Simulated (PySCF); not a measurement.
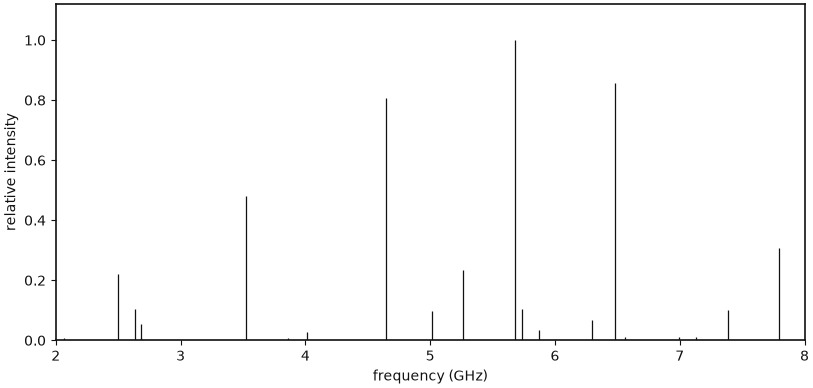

Simulated rotational absorption lines between 2 and 8 GHz at 5 K: rigid rotor with the equilibrium constants and dipole of one optimised conformer (PBE0-D3(BJ)/def2-SVP, PySCF), commonest isotopes; no centrifugal distortion, hyperfine structure, internal rotation or nuclear-spin weights; lines within 1 MHz of each other are summed.

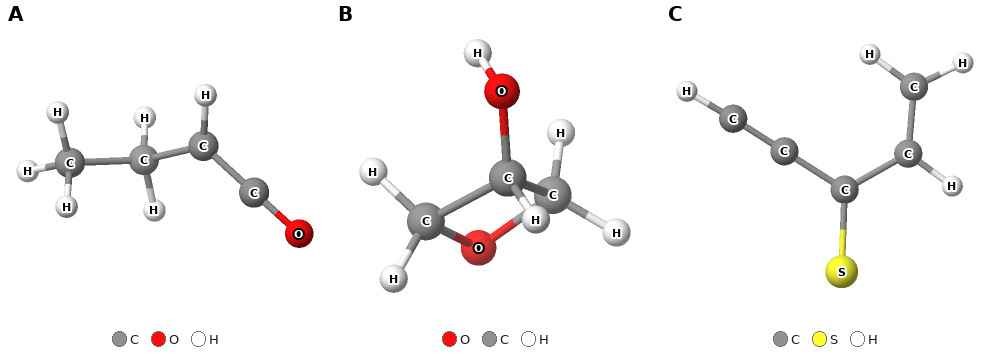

Which molecule gives this spectrum? Choose among the lettered structures.

Answer. Structure B, C₃H₆O₂, SMILES OC1COC1. Rotational constants A, B, C = 11.01, 4.531, 3.652 GHz, |μa|, |μb|, |μc| = 0.61, 0.01, 0.48 D.

Caveats: coarse grid, loose stop and no frequency check, small forces are noise and the end may be a saddle.

Run times: 3 timed runs behind this (PBE0-D3(BJ)/def2-SVP geometry optimisation; inputs of 10 to 11 atoms) took 10 to 22 s of wall time each, on one thread (processor not recorded).
